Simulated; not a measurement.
**Molecular dynamics, with input and output: InP (part 1 of 4)**

InP (P6₃mc, 16 atoms in the cell), computed with DFT, PBE, plane waves, PAW, no spin polarisation.

The structure was built on a prototype by a generator. The geometry comes from this level: r2SCAN. It belongs to a series of runs on one base structure; here: NVT, Nosé–Hoover thermostat at 300 K. Figures and captions count atoms from 1; the log counts them from 0 in places.

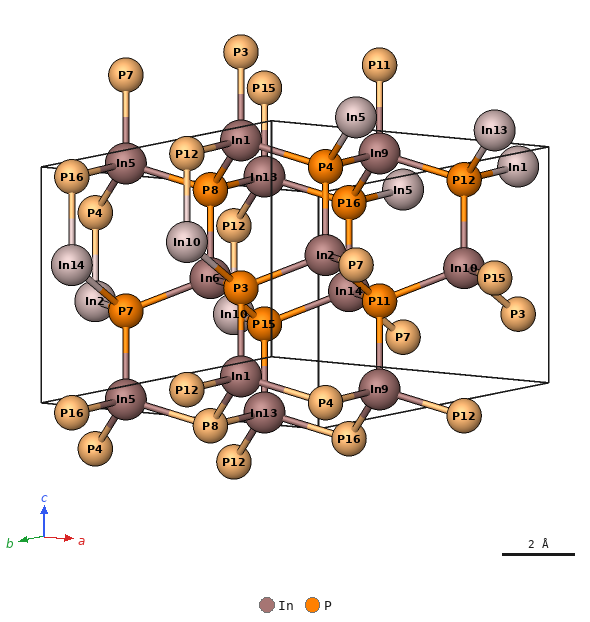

Figure 1. The starting structure (ball-and-stick view of the cell of the calculation, seen at an oblique angle; neighbours outside the cell are drawn fainter; atoms are numbered from 1 in the order of the input). An atom can appear more than once, as a periodic image.

## Input file
```yaml
crystal:
  lattice:
    - [8.3405171879, 0.0, 0.0]
    - [-4.170258594, 7.2230997655, 0.0]
    - [0.0, 0.0, 6.8448796729]
  atoms:
    - { symbol: In, position: [0.1666666667, 0.3333333333, 0.0002475794] }
    - { symbol: In, position: [0.3333333333, 0.1666666667, 0.5002475794] }
    - { symbol: P, position: [0.1666666667, 0.3333333333, 0.3747524206] }
    - { symbol: P, position: [0.3333333333, 0.1666666667, 0.8747524206] }
    - { symbol: In, position: [0.1666666667, 0.8333333333, 0.0002475794] }
    - { symbol: In, position: [0.3333333333, 0.6666666667, 0.5002475794] }
    - { symbol: P, position: [0.1666666667, 0.8333333333, 0.3747524206] }
    - { symbol: P, position: [0.3333333333, 0.6666666667, 0.8747524206] }
    - { symbol: In, position: [0.6666666667, 0.3333333333, 0.0002475794] }
    - { symbol: In, position: [0.8333333333, 0.1666666667, 0.5002475794] }
    - { symbol: P, position: [0.6666666667, 0.3333333333, 0.3747524206] }
    - { symbol: P, position: [0.8333333333, 0.1666666667, 0.8747524206] }
    - { symbol: In, position: [0.6666666667, 0.8333333333, 0.0002475794] }
    - { symbol: In, position: [0.8333333333, 0.6666666667, 0.5002475794] }
    - { symbol: P, position: [0.6666666667, 0.8333333333, 0.3747524206] }
    - { symbol: P, position: [0.8333333333, 0.6666666667, 0.8747524206] }
kpoints:
  mp_grid: { grid: [3, 3, 2] }
hamiltonian:
  xc: pbe
scf:
  occupations: { method: fermi_dirac, width: 0.026 }
md:
  ensemble: nvt_nose_hoover
  temperature: 300
  timestep: 1.0
  n_steps: 40
  initial_velocities: maxwell_boltzmann
  seed: 3471
```

Machine: 4 threads of Arm Neoverse V1, 112 GiB of memory available, shared host.

Launch command:
```bash
dft run input.yaml --threads 4 --pin off --max-ram 3686MiB --backend cpu --events-out ev --progress --plain --runs-dir out
```

## Output
```
Warning: md: disabling space-group detection — thermal motion breaks the input geometry's symmetry, so no spatial operation reduces the k-mesh or symmetrises the density; time reversal is kept, so that k and −k are solved as one point where they differ and the mesh holds both, and exact exchange and, on two spinor components, a DFT+U term hold to it where the run has them: on two components no moment then forms, and a state that bears one, which a typed moment (crystal.atoms[].spin; refused beside efield: under a hybrid functional) reaches, can lie lower, under hf by electronvolts; crystal.symmetry.detect: false (a key that needs symmetry detection or time reversal refuses this as the deck is read) with time_reversal: false beside it drops time reversal too
Engine: dft, aarch64-unknown-linux-gnu
Pseudopotentials: kind: paw
Pseudopotential: In, paw, valence charge 13, recommended cutoff 420 eV (normal), In.paw
Pseudopotential: P, paw, valence charge 5, recommended cutoff 420 eV (normal), P.paw
Functional definition: PBE
  parameter kappa = 0.804
  parameter beta = 0.06672455060314922
  exchange = pbe_x(kappa = kappa, mu = beta*pi^2/3)
  correlation = pbe_c(beta = beta)
Crystal: 16 atoms, lattice volume = 412.366 Å³
Basis set: ecut = 420 eV, 8039 PW (Γ), exchange–correlation on 120×120×96 points (8 copies of the dense FFT grid, shifted against one another)
Bands: 88, of which v1, the nominal top of the filled ones, is band 72 counted from 1 (71 counted from 0)
Symmetry: 1 space group operations
k-points: 10 of 18 (time reversal used)
Non-local potential: In, projectors of the file, l = 0: 2, l = 1: 2, l = 2: 2, l = 3: 2
Non-local potential: P, projectors of the file, l = 0: 2, l = 1: 2, l = 2: 2
PAW form: soft (Blöchl's): semilocal exchange-correlation on the pseudo side does not see the compensation charge
PAW one-centre angular grid: In, 590 points (default); XC on 64 Gauss nodes
PAW one-centre angular grid: P, 110 points (default); XC on 64 Gauss nodes
Initial density: superposition of atomic densities (neutral atoms: chi_scale 0, normalization atom), corrected by the library's trained network
Initial wavefunctions: pseudopotential atomic-orbital guess
Functional: x = pbe(κ = 0.804, μ = 0.2195149727645171), c = pbe(β = 0.06672455060314922)
SCF iter   1: F=—  HF=-50831.915644 eV  |F-HF|=—  |Δ(HF+E_count)|=         —  Δρ=1.65e-3  dr2=2.42e-2  ethr=1.77e-3  ⟨swp⟩=8.6  Hψ=4009  notcnv=0  defer=4
preconditioner: auto → Resta (q_TF=auto, 2.289 Å⁻¹)  ε∞=3.8  [insulator: Δε(μ)=0.631 eV  Ē_g=13.194 eV  σ=0.026 eV  W_gap=1.00  n_scr=70 (ndim 8)  ℏωp=21.9 eV  f_vac=0.034  D(μ)=0.00/eV (n_scr^D=0)  ε∞_Penn≈3.8]
SCF iter   2: F=—  HF=-50831.907491 eV  |F-HF|=—  |Δ(HF+E_count)|=   8.15e-3  Δρ=7.12e-4  dr2=4.23e-3  ethr=1.68e-5  ⟨swp⟩=3.1  Hψ=1986  notcnv=0  defer=75
SCF iter   3: F=—  HF=-50831.907142 eV  |F-HF|=—  |Δ(HF+E_count)|=   3.49e-4  Δρ=2.03e-4  dr2=2.65e-4  ethr=2.94e-6  ⟨swp⟩=2.0  Hψ=1095  notcnv=0  defer=75
SCF iter   4: F=—  HF=-50831.907339 eV  |F-HF|=—  |Δ(HF+E_count)|=   1.97e-4  Δρ=7.68e-5  dr2=4.95e-5  ethr=1.84e-7  ⟨swp⟩=2.3  Hψ=1243  notcnv=0  defer=75
SCF iter   5: F=—  HF=-50831.907382 eV  |F-HF|=—  |Δ(HF+E_count)|=   4.31e-5  Δρ=1.64e-5  dr2=1.53e-6  ethr=3.44e-8  ⟨swp⟩=3.0  Hψ=1756  notcnv=0  defer=75
SCF iter   6: F=—  HF=-50831.907247 eV  |F-HF|=—  |Δ(HF+E_count)|=   1.35e-4  Δρ=4.21e-6  dr2=1.06e-7  ethr=1.06e-9  ⟨swp⟩=2.5  Hψ=1288  notcnv=0  defer=75
SCF iter   7: F=—  HF=-50831.907247 eV  |F-HF|=—  |Δ(HF+E_count)|=   2.65e-7  Δρ=1.70e-6  dr2=2.71e-8  ethr=1.11e-11  ⟨swp⟩=5.3  Hψ=3050  notcnv=0
SCF iter   8: F=-50831.907247 eV  HF=-50831.907247 eV  |F-HF|=1.15e-9  |Δ(HF+E_count)|=   2.50e-8  Δρ=5.28e-7  dr2=1.91e-9  ethr=1.11e-11  ⟨swp⟩=5.0  Hψ=2832  notcnv=0
SCF 1 converged in 8 iterations: F = -50831.907247 eV  dr2 = 1.91e-9
  greatest PAW one-centre occupation: 0.981 electrons in one spin orbital (limit 2), on the In atom at site 4 (counted from 0), in its partial waves of l = 2
md step     0: t =     0.00 fs  T =   300.0 K  F+E_penalty+E_count = -50831.90724719 eV  E_kin = 0.581670 eV  conserved = -50831.32557719 eV  (8 SCF iters)
Initial density: handed on by an earlier stage of this run
Initial wavefunctions: those handed on with the density
iter 1 solved again at ethr=1.21e-7 eV; its pass at ethr=3.10e-3 eV (dr2=1.74e-4 eV) is discarded
SCF iter   1: F=—  HF=-50831.905928 eV  |F-HF|=—  |Δ(HF+E_count)|=         —  Δρ=2.65e-4  dr2=3.44e-4  ethr=1.21e-7  ⟨swp⟩=4.7  Hψ=4733  notcnv=0  defer=1
eigensolver tolerance schedule calibrated: the retry pair's looser diagonalisation under-reported the residual by θ = 0.49 (0.11/decade); ethr = c·dr2/N_el runs at the constant in force after the calibration composes with the one it found (an armed cap, an earlier calibration), c = 8.0e-2
preconditioner: auto → Resta (q_TF=auto, 2.289 Å⁻¹)  ε∞=3.8  [insulator: Δε(μ)=0.644 eV  Ē_g=13.180 eV  σ=0.026 eV  W_gap=1.00  n_scr=70 (ndim 8)  ℏωp=21.9 eV  f_vac=0.031  D(μ)=0.00/eV (n_scr^D=0)  ε∞_Penn≈3.8]
SCF iter   2: F=—  HF=-50831.905868 eV  |F-HF|=—  |Δ(HF+E_count)|=   5.95e-5  Δρ=1.34e-4  dr2=6.31e-5  ethr=1.21e-7  ⟨swp⟩=2.9  Hψ=1544  notcnv=0  defer=1
SCF iter   3: F=—  HF=-50831.905844 eV  |F-HF|=—  |Δ(HF+E_count)|=   2.43e-5  Δρ=3.37e-5  dr2=3.95e-6  ethr=3.51e-8  ⟨swp⟩=2.2  Hψ=1204  notcnv=0  defer=1
SCF iter   4: F=—  HF=-50831.905707 eV  |F-HF|=—  |Δ(HF+E_count)|=   1.37e-4  Δρ=5.55e-6  dr2=2.20e-7  ethr=2.19e-9  ⟨swp⟩=3.0  Hψ=1754  notcnv=0  defer=1
SCF iter   5: F=—  HF=-50831.905707 eV  |F-HF|=—  |Δ(HF+E_count)|=   5.57e-8  Δρ=2.07e-6  dr2=2.21e-8  ethr=1.23e-10  ⟨swp⟩=3.0  Hψ=1660  notcnv=0  defer=1
SCF iter   6: F=-50831.905707 eV  HF=-50831.905707 eV  |F-HF|=1.46e-9  |Δ(HF+E_count)|=   2.29e-8  Δρ=5.71e-7  dr2=2.07e-9  ethr=8.90e-12  ⟨swp⟩=4.9  Hψ=2723  notcnv=0
SCF 2 converged in 6 iterations: F = -50831.905707 eV  dr2 = 2.07e-9
  greatest PAW one-centre occupation: 0.981 electrons in one spin orbital (limit 2), on the In atom at site 8 (counted from 0), in its partial waves of l = 2
md step     1: t =     1.00 fs  T =   299.2 K  F+E_penalty+E_count = -50831.90570719 eV  E_kin = 0.580130 eV  conserved = -50831.32557714 eV  (6 SCF iters)
[... from here on the SCF iterations and repeated set-up lines of each step are left out, up to the last step ...]
SCF 3 converged in 6 iterations: F = -50831.901073 eV  dr2 = 2.10e-9
md step     2: t =     2.00 fs  T =   296.8 K  F+E_penalty+E_count = -50831.90107266 eV  E_kin = 0.575499 eV  conserved = -50831.32557441 eV  (6 SCF iters)
SCF 4 converged in 6 iterations: F = -50831.893392 eV  dr2 = 2.38e-9
md step     3: t =     3.00 fs  T =   292.9 K  F+E_penalty+E_count = -50831.89339210 eV  E_kin = 0.567825 eV  conserved = -50831.32556902 eV  (6 SCF iters)
SCF 5 converged in 6 iterations: F = -50831.882757 eV  dr2 = 2.32e-9
md step     4: t =     4.00 fs  T =   287.4 K  F+E_penalty+E_count = -50831.88275653 eV  E_kin = 0.557202 eV  conserved = -50831.32556099 eV  (6 SCF iters)
SCF 6 converged in 2 iterations: F = -50831.869299 eV  dr2 = 2.53e-9
md step     5: t =     5.00 fs  T =   280.4 K  F+E_penalty+E_count = -50831.86929905 eV  E_kin = 0.543764 eV  conserved = -50831.32555039 eV  (2 SCF iters)
SCF 7 converged in 2 iterations: F = -50831.853194 eV  dr2 = 1.52e-8
md step     6: t =     6.00 fs  T =   272.2 K  F+E_penalty+E_count = -50831.85319366 eV  E_kin = 0.527688 eV  conserved = -50831.32553733 eV  (2 SCF iters)
SCF 8 converged in 3 iterations: F = -50831.834654 eV  dr2 = 6.08e-10
md step     7: t =     7.00 fs  T =   262.6 K  F+E_penalty+E_count = -50831.83465359 eV  E_kin = 0.509188 eV  conserved = -50831.32552198 eV  (3 SCF iters)
SCF 9 converged in 2 iterations: F = -50831.813929 eV  dr2 = 7.49e-10
md step     8: t =     8.00 fs  T =   252.0 K  F+E_penalty+E_count = -50831.81392891 eV  E_kin = 0.488517 eV  conserved = -50831.32550448 eV  (2 SCF iters)
SCF 10 converged in 2 iterations: F = -50831.791304 eV  dr2 = 5.43e-10
md step     9: t =     9.00 fs  T =   240.3 K  F+E_penalty+E_count = -50831.79130355 eV  E_kin = 0.465962 eV  conserved = -50831.32548505 eV  (2 SCF iters)
SCF 11 converged in 6 iterations: F = -50831.767092 eV  dr2 = 1.88e-9
md step    10: t =    10.00 fs  T =   227.9 K  F+E_penalty+E_count = -50831.76709165 eV  E_kin = 0.441837 eV  conserved = -50831.32546394 eV  (6 SCF iters)
SCF 12 converged in 2 iterations: F = -50831.741633 eV  dr2 = 4.02e-9
md step    11: t =    11.00 fs  T =   214.8 K  F+E_penalty+E_count = -50831.74163335 eV  E_kin = 0.416484 eV  conserved = -50831.32544144 eV  (2 SCF iters)
SCF 13 converged in 2 iterations: F = -50831.715290 eV  dr2 = 9.70e-9
md step    12: t =    12.00 fs  T =   201.3 K  F+E_penalty+E_count = -50831.71528993 eV  E_kin = 0.390265 eV  conserved = -50831.32541789 eV  (2 SCF iters)
SCF 14 converged in 2 iterations: F = -50831.688439 eV  dr2 = 1.17e-8
md step    13: t =    13.00 fs  T =   187.5 K  F+E_penalty+E_count = -50831.68843854 eV  E_kin = 0.363557 eV  conserved = -50831.32539370 eV  (2 SCF iters)
SCF 15 converged in 2 iterations: F = -50831.661466 eV  dr2 = 8.35e-9
md step    14: t =    14.00 fs  T =   173.7 K  F+E_penalty+E_count = -50831.66146632 eV  E_kin = 0.336746 eV  conserved = -50831.32536929 eV  (2 SCF iters)
SCF 16 converged in 2 iterations: F = -50831.634764 eV  dr2 = 7.77e-9
md step    15: t =    15.00 fs  T =   160.0 K  F+E_penalty+E_count = -50831.63476428 eV  E_kin = 0.310223 eV  conserved = -50831.32534503 eV  (2 SCF iters)
SCF 17 converged in 2 iterations: F = -50831.608721 eV  dr2 = 1.16e-8
md step    16: t =    16.00 fs  T =   146.7 K  F+E_penalty+E_count = -50831.60872089 eV  E_kin = 0.284373 eV  conserved = -50831.32532129 eV  (2 SCF iters)
SCF 18 converged in 2 iterations: F = -50831.583715 eV  dr2 = 9.49e-9
md step    17: t =    17.00 fs  T =   133.9 K  F+E_penalty+E_count = -50831.58371547 eV  E_kin = 0.259573 eV  conserved = -50831.32529847 eV  (2 SCF iters)
SCF 19 converged in 2 iterations: F = -50831.560112 eV  dr2 = 5.78e-9
md step    18: t =    18.00 fs  T =   121.8 K  F+E_penalty+E_count = -50831.56011168 eV  E_kin = 0.236186 eV  conserved = -50831.32527696 eV  (2 SCF iters)
SCF 20 converged in 3 iterations: F = -50831.538251 eV  dr2 = 3.89e-10
md step    19: t =    19.00 fs  T =   110.7 K  F+E_penalty+E_count = -50831.53825110 eV  E_kin = 0.214549 eV  conserved = -50831.32525724 eV  (3 SCF iters)
SCF 21 converged in 5 iterations: F = -50831.518447 eV  dr2 = 6.37e-9
md step    20: t =    20.00 fs  T =   100.6 K  F+E_penalty+E_count = -50831.51844715 eV  E_kin = 0.194974 eV  conserved = -50831.32523973 eV  (5 SCF iters)
SCF 22 converged in 3 iterations: F = -50831.500979 eV  dr2 = 6.71e-10
md step    21: t =    21.00 fs  T =    91.7 K  F+E_penalty+E_count = -50831.50097943 eV  E_kin = 0.177739 eV  conserved = -50831.32522468 eV  (3 SCF iters)
SCF 23 converged in 2 iterations: F = -50831.486089 eV  dr2 = 2.94e-9
md step    22: t =    22.00 fs  T =    84.1 K  F+E_penalty+E_count = -50831.48608868 eV  E_kin = 0.163084 eV  conserved = -50831.32521229 eV  (2 SCF iters)
SCF 24 converged in 2 iterations: F = -50831.473972 eV  dr2 = 7.04e-9
md step    23: t =    23.00 fs  T =    78.0 K  F+E_penalty+E_count = -50831.47397248 eV  E_kin = 0.151206 eV  conserved = -50831.32520283 eV  (2 SCF iters)
SCF 25 converged in 2 iterations: F = -50831.464782 eV  dr2 = 5.46e-9
md step    24: t =    24.00 fs  T =    73.4 K  F+E_penalty+E_count = -50831.46478183 eV  E_kin = 0.142257 eV  conserved = -50831.32519651 eV  (2 SCF iters)
SCF 26 converged in 2 iterations: F = -50831.458619 eV  dr2 = 1.53e-9
md step    25: t =    25.00 fs  T =    70.3 K  F+E_penalty+E_count = -50831.45861863 eV  E_kin = 0.136343 eV  conserved = -50831.32519344 eV  (2 SCF iters)
SCF 27 converged in 2 iterations: F = -50831.455534 eV  dr2 = 4.48e-9
md step    26: t =    26.00 fs  T =    68.9 K  F+E_penalty+E_count = -50831.45553423 eV  E_kin = 0.133517 eV  conserved = -50831.32519361 eV  (2 SCF iters)
SCF 28 converged in 2 iterations: F = -50831.455529 eV  dr2 = 1.06e-8
md step    27: t =    27.00 fs  T =    69.0 K  F+E_penalty+E_count = -50831.45552897 eV  E_kin = 0.133787 eV  conserved = -50831.32519694 eV  (2 SCF iters)
SCF 29 converged in 2 iterations: F = -50831.458553 eV  dr2 = 9.87e-9
md step    28: t =    28.00 fs  T =    70.7 K  F+E_penalty+E_count = -50831.45855278 eV  E_kin = 0.137108 eV  conserved = -50831.32520330 eV  (2 SCF iters)
SCF 30 converged in 2 iterations: F = -50831.464507 eV  dr2 = 5.43e-9
md step    29: t =    29.00 fs  T =    74.0 K  F+E_penalty+E_count = -50831.46450682 eV  E_kin = 0.143389 eV  conserved = -50831.32521256 eV  (2 SCF iters)
SCF 31 converged in 5 iterations: F = -50831.473246 eV  dr2 = 2.46e-9
md step    30: t =    30.00 fs  T =    78.6 K  F+E_penalty+E_count = -50831.47324604 eV  E_kin = 0.152494 eV  conserved = -50831.32522451 eV  (5 SCF iters)
SCF 32 converged in 3 iterations: F = -50831.484583 eV  dr2 = 4.20e-10
md step    31: t =    31.00 fs  T =    84.7 K  F+E_penalty+E_count = -50831.48458266 eV  E_kin = 0.164246 eV  conserved = -50831.32523885 eV  (3 SCF iters)
SCF 33 converged in 2 iterations: F = -50831.498290 eV  dr2 = 1.87e-9
md step    32: t =    32.00 fs  T =    92.0 K  F+E_penalty+E_count = -50831.49829032 eV  E_kin = 0.178428 eV  conserved = -50831.32525520 eV  (2 SCF iters)
SCF 34 converged in 2 iterations: F = -50831.514109 eV  dr2 = 4.77e-9
md step    33: t =    33.00 fs  T =   100.5 K  F+E_penalty+E_count = -50831.51410892 eV  E_kin = 0.194790 eV  conserved = -50831.32527325 eV  (2 SCF iters)
SCF 35 converged in 2 iterations: F = -50831.531750 eV  dr2 = 5.12e-9
md step    34: t =    34.00 fs  T =   109.9 K  F+E_penalty+E_count = -50831.53174990 eV  E_kin = 0.213053 eV  conserved = -50831.32529263 eV  (2 SCF iters)
SCF 36 converged in 2 iterations: F = -50831.550902 eV  dr2 = 3.93e-9
md step    35: t =    35.00 fs  T =   120.1 K  F+E_penalty+E_count = -50831.55090183 eV  E_kin = 0.232917 eV  conserved = -50831.32531301 eV  (2 SCF iters)
SCF 37 converged in 2 iterations: F = -50831.571236 eV  dr2 = 5.29e-9
md step    36: t =    36.00 fs  T =   131.0 K  F+E_penalty+E_count = -50831.57123625 eV  E_kin = 0.254062 eV  conserved = -50831.32533402 eV  (2 SCF iters)
SCF 38 converged in 2 iterations: F = -50831.592414 eV  dr2 = 7.57e-9
md step    37: t =    37.00 fs  T =   142.4 K  F+E_penalty+E_count = -50831.59241352 eV  E_kin = 0.276155 eV  conserved = -50831.32535525 eV  (2 SCF iters)
SCF 39 converged in 2 iterations: F = -50831.614089 eV  dr2 = 7.20e-9
md step    38: t =    38.00 fs  T =   154.1 K  F+E_penalty+E_count = -50831.61408858 eV  E_kin = 0.298858 eV  conserved = -50831.32537634 eV  (2 SCF iters)
SCF 40 converged in 2 iterations: F = -50831.635917 eV  dr2 = 6.98e-9
md step    39: t =    39.00 fs  T =   166.0 K  F+E_penalty+E_count = -50831.63591651 eV  E_kin = 0.321831 eV  conserved = -50831.32539691 eV  (2 SCF iters)
iter 1 solved again at ethr=6.68e-8 eV; its pass at ethr=3.10e-3 eV (dr2=9.62e-5 eV) is discarded
SCF iter   1: F=—  HF=-50831.657731 eV  |F-HF|=—  |Δ(HF+E_count)|=         —  Δρ=1.89e-4  dr2=1.71e-4  ethr=6.68e-8  ⟨swp⟩=5.2  Hψ=4893  notcnv=0  defer=1
preconditioner: auto → Resta (q_TF=auto, 2.289 Å⁻¹)  ε∞=3.8  [insulator: Δε(μ)=0.615 eV  Ē_g=13.172 eV  σ=0.026 eV  W_gap=1.00  n_scr=70 (ndim 8)  ℏωp=21.9 eV  f_vac=0.030  D(μ)=0.00/eV (n_scr^D=0)  ε∞_Penn≈3.8]
SCF iter   2: F=—  HF=-50831.657695 eV  |F-HF|=—  |Δ(HF+E_count)|=   3.60e-5  Δρ=9.46e-5  dr2=2.99e-5  ethr=6.68e-8  ⟨swp⟩=2.3  Hψ=1518  notcnv=0
SCF iter   3: F=—  HF=-50831.657698 eV  |F-HF|=—  |Δ(HF+E_count)|=   3.31e-6  Δρ=2.29e-5  dr2=1.70e-6  ethr=2.07e-8  ⟨swp⟩=2.0  Hψ=1049  notcnv=0
SCF iter   4: F=—  HF=-50831.657558 eV  |F-HF|=—  |Δ(HF+E_count)|=   1.40e-4  Δρ=3.77e-6  dr2=1.08e-7  ethr=1.18e-9  ⟨swp⟩=2.0  Hψ=1118  notcnv=0
SCF iter   5: F=-50831.657558 eV  HF=-50831.657558 eV  |F-HF|=6.82e-9  |Δ(HF+E_count)|=   2.20e-8  Δρ=1.40e-6  dr2=1.10e-8  ethr=1.11e-11  ⟨swp⟩=5.5  Hψ=3282  notcnv=0
SCF 41 converged in 5 iterations: F = -50831.657558 eV  dr2 = 1.10e-8
md step    40: t =    40.00 fs  T =   177.8 K  F+E_penalty+E_count = -50831.65755781 eV  E_kin = 0.344737 eV  conserved = -50831.32541681 eV  (5 SCF iters)
```

The PBE dynamics run behind this (16 atoms in its input) took 4.3 min of wall time on 4 threads of Arm Neoverse V1. The machine was shared with other jobs. The program was a development build.
